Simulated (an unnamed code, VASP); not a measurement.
# Cross-check of SnO between VASP and the unnamed code

Aim: how closely do two programs agree when they are given the same cell, functional and k mesh? The cell is generated by rule, not measured, and may not be a known phase. The cell is taken from a series of runs on this material, whose earlier steps may have relaxed or scaled it; both programs get it as it stands.

Main program and level: unnamed code; plane waves, with VASP 6.6.1 beside it; single point at LDA.

The structure was built from a prototype and need not be the compound's stable phase.

**1. The structure**

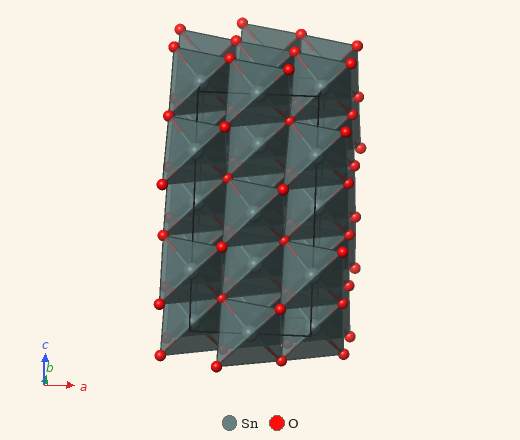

The starting structure, seen slightly off an axis (tin teal, oxygen red). 1×2×1 cells are drawn. This picture shows the conventional cell, with its axes. Some periodic images of atoms are drawn too.

Coordinates:

```cif
data_structure
_symmetry_space_group_name_H-M 'I-42m'
_symmetry_Int_Tables_number 121
_cell_length_a 5.3230
_cell_length_b 5.3230
_cell_length_c 10.6460
_cell_angle_alpha 90.000
_cell_angle_beta 90.000
_cell_angle_gamma 90.000
_cell_volume 301.65
loop_
_atom_site_label
_atom_site_type_symbol
_atom_site_symmetry_multiplicity
_atom_site_Wyckoff_symbol
_atom_site_fract_x
_atom_site_fract_y
_atom_site_fract_z
_atom_site_occupancy
Sn1 Sn 4 e 0.00000 0.00000 0.25021 1
Sn2 Sn 4 c 0.00000 0.50000 0.00000 1
O1 O 8 i 0.75531 0.75531 0.12500 1
```

**2. VASP: single point, LDA**

A single point gives forces, pressure and levels at one fixed geometry, so differences don't come from the geometry; what else differs is listed under the comparison.

Lines of VASP's logs that name or quote its potential files are left out.

The input, INCAR:

```
SYSTEM = SnO
PREC = Accurate
ENCUT = 600
EDIFF = 1E-06
NELM = 120
ISMEAR = 1
SIGMA = 0.15
LREAL = .FALSE.
ALGO = Normal
GGA = PW92
NBANDS = 49
LORBIT = 11
LWAVE = .FALSE.
LCHARG = .FALSE.
ISIF = 2
LASPH = .TRUE.
GGA_COMPAT = .FALSE.
KPAR = 2
```

The input, POSCAR:

```
SnO
1.0
    0.0000000000      0.0000000000     -5.3229920242
    5.3229920242      0.0000000000      0.0000000000
    2.6614960121     -5.3229920242     -2.6614960121
Sn O
4 4
Direct
    0.7497898025      0.2497898026      0.5004203949
    0.2502101974      0.7502101975      0.4995796051
    0.5000000000      0.5000000000      0.0000000000
    1.0000000000      0.0000000001      0.0000000000
    0.6303136038      0.6196863962      0.2500000000
    0.1196863960      0.1303136040      0.2500000000
    0.3696863961      0.8696863962      0.7500000000
    0.8803136038      0.3803136040      0.7500000000
```

The input, KPOINTS:

```
Automatic mesh
0
Gamma
8 8 8
0 0 0
```

The projector-augmented-wave data sets are Sn_d and O (LDA family, release 64).

Started as:

```console
> mpirun -np 2 vasp_std
```

Numbers of over 12 decimals in the logs are rounded to 6 here.

Output:

```text
[banner, memory and clock lines left out]
running    2 mpi-ranks, on    1 nodes
 distrk:  each k-point on    1 cores,    2 groups
 distr:  one band on    1 cores,    1 groups

 POSCAR found type information on POSCAR SnO
 POSCAR found :  2 types and       8 ions
|                                                                             |
|               ----> ADVICE to this user running VASP <----                  |
|                                                                             |
|     You enforced a specific xc type in the INCAR file but a different       |
|     [... a line on the potential file left out ...]
|     I HOPE YOU KNOW WHAT YOU ARE DOING!                                     |
|                                                                             |

 LDA part: xc-table for (Slater(with rela. corr.)+PW92), standard interpolation
 POSCAR, INCAR and KPOINTS ok, starting setup
 FFT: planning ... GRIDC
 FFT: planning ... GRID_SOFT
 FFT: planning ... GRID
 WAVECAR not read
 entering main loop
       N       E                     dE             d eps       ncg     rms          rms(c)
DAV:   1     0.109438549563E+04    0.10944E+04   -0.40956E+04  6250   0.264E+03
DAV:   2     0.176357116072E+03   -0.91803E+03   -0.88291E+03  5790   0.748E+02
DAV:   3    -0.338295233589E+02   -0.21019E+03   -0.19808E+03  6575   0.261E+02
DAV:   4    -0.546036489988E+02   -0.20774E+02   -0.20140E+02  6906   0.818E+01
DAV:   5    -0.553525281451E+02   -0.74888E+00   -0.74706E+00  6870   0.161E+01    0.168E+01
DAV:   6    -0.480302829021E+02    0.73222E+01   -0.40564E+01  9447   0.576E+01    0.940E+00
DAV:   7    -0.473708521276E+02    0.65943E+00   -0.66261E+00  7264   0.128E+01    0.320E+00
DAV:   8    -0.472914260618E+02    0.79426E-01   -0.83095E-01  7076   0.423E+00    0.111E+00
DAV:   9    -0.472516866139E+02    0.39739E-01   -0.61372E-02  8356   0.215E+00    0.390E-01
DAV:  10    -0.472518020034E+02   -0.11539E-03   -0.26148E-02  8098   0.111E+00    0.286E-01
DAV:  11    -0.472504060348E+02    0.13960E-02   -0.35844E-03  8289   0.472E-01    0.604E-02
DAV:  12    -0.472504346178E+02   -0.28583E-04   -0.60781E-04  6851   0.118E-01    0.219E-02
DAV:  13    -0.472504316348E+02    0.29831E-05   -0.45486E-05  8365   0.579E-02    0.908E-03
DAV:  14    -0.472504309897E+02    0.64508E-06   -0.16889E-05  7546   0.403E-02    0.995E-03
DAV:  15    -0.472504301941E+02    0.79562E-06   -0.19289E-06  4732   0.132E-02
   1 F= -.47250430E+02 E0= -.47249711E+02  d E =-.215845E-02
```

Parts of OUTCAR (step 2):

```text
ion  position               nearest neighbor table
   1  0.750  0.250  0.500-   6 2.27   5 2.27   7 2.34   8 2.34
   2  0.250  0.750  0.500-   8 2.27   7 2.27   5 2.34   6 2.34
   3  0.500  0.500  0.000-   8 2.31   5 2.31   6 2.31   7 2.31
   4  0.000  0.000  0.000-   6 2.31   7 2.31   5 2.31   8 2.31
   5  0.630  0.620  0.250-   1 2.27   3 2.31   4 2.31   2 2.34
   6  0.120  0.130  0.250-   1 2.27   4 2.31   3 2.31   2 2.34
   7  0.370  0.870  0.750-   2 2.27   4 2.31   3 2.31   1 2.34
   8  0.880  0.380  0.750-   2 2.27   3 2.31   4 2.31   1 2.34

  LATTYP: Found a body centered tetragonal cell.
 ALAT       =     5.3229920242
 C/A-ratio  =     2.0000000000

 Subroutine GETGRP returns: Found  8 space group operations
 (whereof  4 operations were pure point group operations)

The static configuration has the point symmetry D_2 .
 The point group associated with its full space group is D_2d.

 Found     59 irreducible k-points:

   k-points           NKPTS =     59   k-points in BZ     NKDIM =     59   number of bands    NBANDS=     49

   dimension x,y,z NGX =    48 NGY =   48 NGZ =   54
   dimension x,y,z NGXF=    96 NGYF=   96 NGZF=  108

   ENCUT  =  600.0 eV  44.10 Ry    6.64 a.u.  10.63 10.63 13.02*2*pi/ulx,y,z

   NELECT =      80.0000    total number of electrons

 k-points in reciprocal lattice and weights: Automatic mesh
   0.00000000  0.00000000  0.00000000       0.002
   0.12500000  0.00000000  0.00000000       0.016
   0.25000000  0.00000000  0.00000000       0.016
   0.37500000  0.00000000  0.00000000       0.016
   0.50000000  0.00000000  0.00000000       0.008
   0.12500000  0.12500000  0.00000000       0.016
   0.25000000  0.12500000 -0.00000000       0.031
   0.37500000  0.12500000  0.00000000       0.031
   0.50000000  0.12500000  0.00000000       0.031
[...]
-0.12500000 -0.12500000  0.37500000       0.008
   0.00000000  0.00000000  0.50000000       0.002

 average (electrostatic) potential at core
       1-100.6050       2-100.6050       3-100.6070       4-100.6070       5 -70.6682
       6 -70.6682       7 -70.6682       8 -70.6682

 E-fermi :   6.4241

 k-point     1 :       0.0000    0.0000    0.0000
  band No.  band energies     occupation
    ...
     35       2.4643      2.00000
     36       2.4653      2.00000
     37       2.4653      2.00000
     38       5.6060      2.00000
     39       6.3285      1.87214
     40       6.5233      0.10852
     41       6.5427      0.02475
     42       7.6239     -0.00000
     43       7.6239     -0.00000
     44       9.0891     -0.00000
    ...

 k-point     2 :       0.1250    0.0000    0.0000
  band No.  band energies     occupation
    ...
     37       2.6664      2.00000
     38       5.7614      2.00000
     39       6.3293      1.86786
     40       6.3570      1.68005
     41       6.4579      0.62949
     42       7.5471     -0.00000
     43       7.5708     -0.00000
     44       9.2252     -0.00000
     45       9.2392     -0.00000
     46      10.5426      0.00000
    ...

 k-point     3 :       0.2500    0.0000    0.0000
  band No.  band energies     occupation
    ...
     36       2.3270      2.00000
     37       3.1512      2.00000
     38       5.8099      2.00000
     39       6.0128      2.00073
     40       6.0602      2.00320
     41       6.8044     -0.00198
     42       7.5391     -0.00000
     43       7.6376     -0.00000
     44       9.3490     -0.00000
     45       9.5135      0.00000
    ...

  Total       -0.0012502     -0.0832330     -0.0012502      0.0000000      0.0000000      0.0000000
  in kB       -0.0132806     -0.8841763     -0.0132806      0.0000000      0.0000000      0.0000000
  external PRESSURE =      -0.3035792 kB  Pullay stress =       0.0000000 kB

  energy-cutoff  :      600.00
  volume of cell :      150.82
      direct lattice vectors                 reciprocal lattice vectors
     0.000000000  0.000000000 -5.322992024     0.000000000  0.093932134 -0.187864268
     5.322992024  0.000000000  0.000000000     0.187864268  0.093932134  0.000000000
     2.661496012 -5.322992024 -2.661496012     0.000000000 -0.187864268  0.000000000

 POSITION                                       TOTAL-FORCE (eV/Angst)
 -----------------------------------------------------------------------------------
      2.66150     -2.66373     -5.32299        -0.000000     -0.073296      0.000000
      5.32299     -2.65926     -2.66150        -0.000000      0.073296      0.000000
      2.66150      0.00000     -2.66150        -0.000000     -0.000000      0.000000
      0.00000      0.00000      0.00000        -0.000000     -0.000000      0.000000
      3.96396     -1.33075     -4.02053        -0.096030     -0.007862     -0.096030
      1.35903     -1.33075     -1.30246         0.096030     -0.007862      0.096030
      6.62546     -3.99224     -3.96396        -0.096030      0.007862      0.096030
      4.02053     -3.99224     -6.68202         0.096030      0.007862     -0.096030
 -----------------------------------------------------------------------------------
    total drift:                               -0.000012      0.000002      0.000009

  FREE ENERGIE OF THE ION-ELECTRON SYSTEM (eV)
  ---------------------------------------------------
  free  energy   TOTEN  =       -47.2504301941 eV

  energy  without entropy=      -47.2482717415  energy(sigma->0) =      -47.24971071

 total charge
# of ion       s       p       d       tot
------------------------------------------
    1        1.345   0.720  10.029  12.094
    2        1.345   0.720  10.029  12.094
    3        1.347   0.717  10.028  12.092
    4        1.347   0.717  10.028  12.092
    5        1.608   3.296   0.000   4.904
    6        1.608   3.296   0.000   4.904
    7        1.608   3.296   0.000   4.904
    8        1.608   3.296   0.000   4.904
--------------------------------------------------
tot         11.815  16.057  40.115  67.988

[... 3 further parts left out ...]
```

The run ends at a pressure of -0.03 GPa, with forces up to 0.14 eV/Å.

**3. The unnamed code: single point, LDA**

The unnamed code runs on its default PAW (the set named soft_2) files.

The same cell, functional (in two slightly different forms), mesh and smearing now go to the unnamed code, which takes its cutoff from its data sets.

The input, input.yaml:

```yaml
crystal:
  lattice:
    - [0.0, 0.0, -5.3229920242]
    - [5.3229920242, 0.0, 0.0]
    - [2.6614960121, -5.3229920242, -2.6614960121]
  atoms:
    - { symbol: Sn, position: [0.7497898026, 0.2497898026, 0.5004203949] }
    - { symbol: Sn, position: [0.2502101974, 0.7502101974, 0.4995796051] }
    - { symbol: Sn, position: [0.5, 0.5, 0.0] }
    - { symbol: Sn, position: [0.0, 0.0, 0.0] }
    - { symbol: O, position: [0.6303136039, 0.6196863961, 0.25] }
    - { symbol: O, position: [0.1196863961, 0.1303136039, 0.25] }
    - { symbol: O, position: [0.3696863961, 0.8696863961, 0.75] }
    - { symbol: O, position: [0.8803136039, 0.3803136039, 0.75] }
kpoints:
  mp_grid: { grid: [8, 8, 8] }
hamiltonian:
  xc: lda
scf:
  occupations: { method: methfessel_paxton, width: 0.15 }
output:
  forces: true
  stress: true
  eigenvalues: true
```

Started as:

```console
> dft run input.yaml --threads 4 --pin off --max-ram 7168MiB --backend cpu --events-out ev --progress --plain --runs-dir out
```

Output:

```text
Engine: dft, aarch64-unknown-linux-gnu
Pseudopotentials: kind: paw
Pseudopotential: Sn, paw, valence charge 14, recommended cutoff 420 eV (normal), Sn.paw
Pseudopotential: O, paw, valence charge 6, recommended cutoff 420 eV (normal), O.paw
Functional definition: SPW92
  exchange = slater_x
  correlation = pw_c
Crystal: 8 atoms, lattice volume = 150.823 Å³
Basis set: ecut = 420 eV, 2913 PW (Γ)
Bands: 48, of which v1, the nominal top of the filled ones, is band 40 counted from 1 (39 counted from 0)
Symmetry: 8 space group operations
Space group: I-42m (ITA 121), of the structure as read, at distance tolerance 5.3e-5 Å
k-points: 59 of 512 (time reversal used)
Non-local potential: Sn, projectors of the file, l = 0: 2, l = 1: 2, l = 2: 2, l = 3: 2
Non-local potential: O, projectors of the file, l = 0: 2, l = 1: 2, l = 2: 1
PAW form: soft (Blöchl's): semilocal exchange-correlation on the pseudo side does not see the compensation charge
PAW frozen core: Sn, regenerated for the run's functional, and the local potential with it (the file was generated under x = pbe(κ = 0.804, μ = 0.219515), c = pbe(β = 0.066725))
PAW frozen core: O, regenerated for the run's functional, and the local potential with it (the file was generated under x = pbe(κ = 0.804, μ = 0.219515), c = pbe(β = 0.066725))
PAW one-centre angular grid: Sn, 590 points (default); XC on 64 Gauss nodes
PAW one-centre angular grid: O, 110 points (default); XC on 64 Gauss nodes
Initial density: superposition of atomic densities (neutral atoms: chi_scale 0, normalization atom), corrected by the library's trained network
Initial wavefunctions: pseudopotential atomic-orbital guess
Functional: x = slater, c = lda
SCF iter   1: F=—  HF=-25735.565829 eV  |F-HF|=—  |Δ(HF+E_count)|=         —  Δρ=2.38e-2  dr2=9.41e-1  ethr=1.77e-3  ⟨swp⟩=5.8  Hψ=10536  notcnv=0
preconditioner: auto → LDOS  [metal: Δε(μ)=0.024 eV  Ē_g=17.142 eV  σ=0.150 eV  W_gap=0.14  n_scr=36 (ndim 8)  ℏωp=27.0 eV  f_vac=0.020  D(μ)=2.39/eV (n_scr^D=14)  β→1.0]
SCF iter   2: F=—  HF=-25735.458717 eV  |F-HF|=—  |Δ(HF+E_count)|=   1.07e-1  S|Δr|=    0.00e0  Δρ=1.49e-2  dr2=2.78e-1  ethr=1.18e-3  ⟨swp⟩=2.5  Hψ=5281  notcnv=0  defer=125
SCF iter   3: F=—  HF=-25735.382107 eV  |F-HF|=—  |Δ(HF+E_count)|=   7.66e-2  S|Δr|=    0.00e0  Δρ=1.57e-3  dr2=1.95e-3  ethr=3.47e-4  ⟨swp⟩=3.0  Hψ=5414  notcnv=0  defer=125
SCF iter   4: F=—  HF=-25735.381780 eV  |F-HF|=—  |Δ(HF+E_count)|=   3.27e-4  S|Δr|=    0.00e0  Δρ=4.46e-4  dr2=4.65e-4  ethr=2.43e-6  ⟨swp⟩=2.0  Hψ=5075  notcnv=0  defer=125
SCF iter   5: F=—  HF=-25735.381579 eV  |F-HF|=—  |Δ(HF+E_count)|=   2.01e-4  S|Δr|=    0.00e0  Δρ=1.08e-4  dr2=2.69e-5  ethr=5.81e-7  ⟨swp⟩=2.0  Hψ=5076  notcnv=0  defer=125
SCF iter   6: F=—  HF=-25735.381575 eV  |F-HF|=—  |Δ(HF+E_count)|=   3.77e-6  S|Δr|=    0.00e0  Δρ=2.70e-5  dr2=8.19e-7  ethr=3.36e-8  ⟨swp⟩=2.0  Hψ=5191  notcnv=0  defer=123
SCF iter   7: F=-25735.381575 eV  HF=-25735.381575 eV  |F-HF|=1.15e-8  |Δ(HF+E_count)|=   8.01e-8  S|Δr|=    0.00e0  Δρ=4.76e-6  dr2=2.80e-8  ethr=1.25e-10  ⟨swp⟩=10.7  Hψ=12650  notcnv=0
SCF 1 converged in 7 iterations: F = -25735.381575 eV  dr2 = 2.80e-8
  greatest PAW one-centre occupation: 0.993 electrons in one spin orbital (limit 2), on the Sn atom at site 2 (counted from 0), in its partial waves of l = 2
SCF converged after 7 iterations
Stability not checked: this state was not tested for a lower state beside it, because cold or Methfessel-Paxton smearing, or corrected tetrahedra, fill the levels in a way that the test cannot read (fill_not_monotonic; see scf.lower_state_search)
Free energy (F): -25735.381575 eV
Harris-Foulkes:  -25735.381575 eV  (|F-HF|=1.15e-8)
Internal energy: -25735.379429 eV  (E = F + TS)
E sigma→0 (E₀):  -25735.381038 eV
Entropy (-TS):   -0.002146 eV (-0.268 meV/atom)
Fermi energy:    8.965242 eV
--- Per-component energies (eV) ---
  E_band       = -449.907690
  E_kinetic    = 1440.429084
  E_local      = -5176.244668  (includes V_loc(G=0)·N_el)
  E_nonlocal   = 86.399217
  E_hartree    = 2758.230974
  E_xc         = -1807.734798
  E_vxc        = -768.479423  (∫ρ·V_xc dr)
  E_paw        = -16555.265136  (= ΣΔE_a)
  E_vpaw       = -1548.479008  (= ΣTr[D̂ρ^β])
  E_aug_tail   = 0.009382  (compensation charges beyond the density's cutoff)
  E_ewald      = -6483.290761
  E_core_change = 2.087279  (= ΣΔE_core)
  E_smearing   = -0.002146  (= −TS)
  E_closure    = 0.000000  (closes the sum)
  Σ components = -25735.381575   (vs F -25735.381575, Δ=0.00e0)
--- Forces (eV/Å), atoms counted from 1 ---
  atom   1  Sn     0.00000000    -0.06245564     0.00000000
  atom   2  Sn     0.00000000     0.06245564     0.00000000
  atom   3  Sn     0.00000000     0.00000000     0.00000000
  atom   4  Sn     0.00000000     0.00000000     0.00000000
  atom   5  O     -0.10172289    -0.00900548    -0.10172289
  atom   6  O      0.10172289    -0.00900548     0.10172289
  atom   7  O     -0.10172289     0.00900548     0.10172289
  atom   8  O      0.10172289     0.00900548    -0.10172289
  max |Σ_I F_I| component: 5.55e-17 eV/Å
--- Stress (GPa, compression-positive) ---
        0.011629       0.000000       0.000000
        0.000000      -0.080328      -0.000000
        0.000000      -0.000000       0.011629
  P = ⅓ Tr σ = -0.0190 GPa (-0.190 kbar)
--- Band table (eV; the first three rows and the last of 59) ---
  k-point 0: bands = [... 36 lower, 5.0299, 8.1646, 8.8649, 9.0619, 9.0820, 10.1857, 10.1857, 11.6423, ... 4 higher]
  k-point 1: bands = [... 36 lower, 5.2126, 8.0559, 8.9388, 9.0345, 9.1261, 9.6801, 9.6801, 12.2196, ... 4 higher]
  k-point 2: bands = [... 36 lower, 5.6622, 7.7680, 8.9285, 8.9371, 8.9371, 8.9657, 9.4571, 12.4325, ... 4 higher]
  k-point 58: bands = [... 36 lower, 7.0820, 7.1204, 7.1204, 7.1563, 10.6390, 10.6669, 10.6669, 10.6936, ... 4 higher]
```

Elapsed: 9.2 s, on 4 threads of Arm Neoverse V2, shared host.

The column dr2 measures how far the density is from self-consistency, as an energy; F and HF (Harris–Foulkes) agree once it is small.

The run ends at a pressure of -0.02 GPa, with forces up to 0.14 eV/Å.

**4. Side by side**

Known differences besides the PAW data sets themselves: the cutoff is 420 eV in the unnamed code and 600 eV in VASP; the unnamed code makes its cores anew for this functional, VASP keeps those of its LDA data sets. Total energies have different zeros and are not compared.

Both answers:

```csv
quantity,unnamed code,VASP,difference
pressure (GPa),-0.02,-0.03,+0.01
```

Forces (eV/Å; atoms numbered as in POSCAR):

```csv
atom,"unnamed code x, y, z","VASP x, y, z"
Sn1,"0.000, -0.062, 0.000","0.000, -0.073, 0.000"
Sn2,"0.000, 0.062, 0.000","0.000, 0.073, 0.000"
Sn3,"0.000, 0.000, 0.000","0.000, 0.000, 0.000"
Sn4,"0.000, 0.000, 0.000","0.000, 0.000, 0.000"
O5,"-0.102, -0.009, -0.102","-0.096, -0.008, -0.096"
O6,"0.102, -0.009, 0.102","0.096, -0.008, 0.096"
O7,"-0.102, 0.009, 0.102","-0.096, 0.008, 0.096"
O8,"0.102, 0.009, -0.102","0.096, 0.008, -0.096"
```

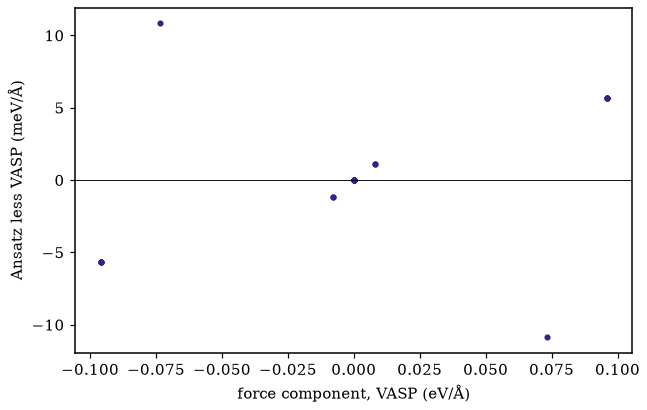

Difference of the force components against their size.

The forces differ by 4.6 meV/Å r.m.s., which is 7.7 % of the r.m.s. force of 0.06 eV/Å (both taken over all components).

(Continued in part 2 of 2.)

[Lines on the potential files, build, host, timing and source positions are cut from VASP's logs without a mark.]

[Logs are printed without paths, hosts, clocks, repeated set-up lines and the standing remarks that a program may print on its own settings, such as how far it seeks lower states.]

[Hosts, paths, dates, database ids (printed as entryN), source tags and the programs' standing remarks are cut or masked in the printed files.]
